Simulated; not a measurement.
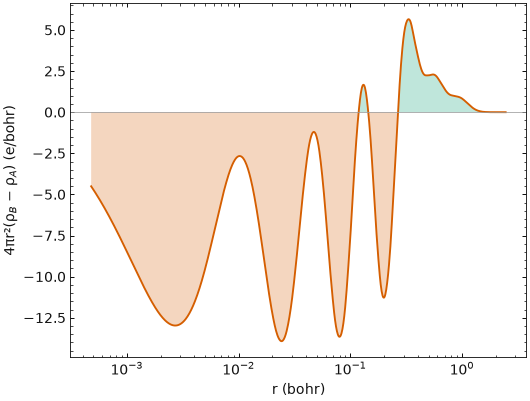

Two nuclei with the same 69 electrons, [Xe] 4f13 6s2 (high spin), were computed: Db³⁶⁺; Hs³⁹⁺. Level of theory: scalar-relativistic Kohn-Sham, r2SCAN, spin-polarised, spherical densities, finite nucleus. Computed with the in-house radial solver.

The plot shows the radial density of run B less that of run A; on the logarithmic r axis, areas aren't charges.

Question: Assign A and B and describe the change of the density.

Answer: A is Hs³⁹⁺; B is Db³⁶⁺. B holds 1.7 electrons more than A where the difference is positive (most at r = 0.33 bohr) and 1.7 electrons fewer where it is negative (most at r = 0.024 bohr), with no net change. The larger nuclear charge draws every shell in.

Of two timed runs behind this, the shorter took 0.34 s of wall time and the longer 0.37 s, on one thread of Arm Neoverse N1. The hosts were shared with other jobs.
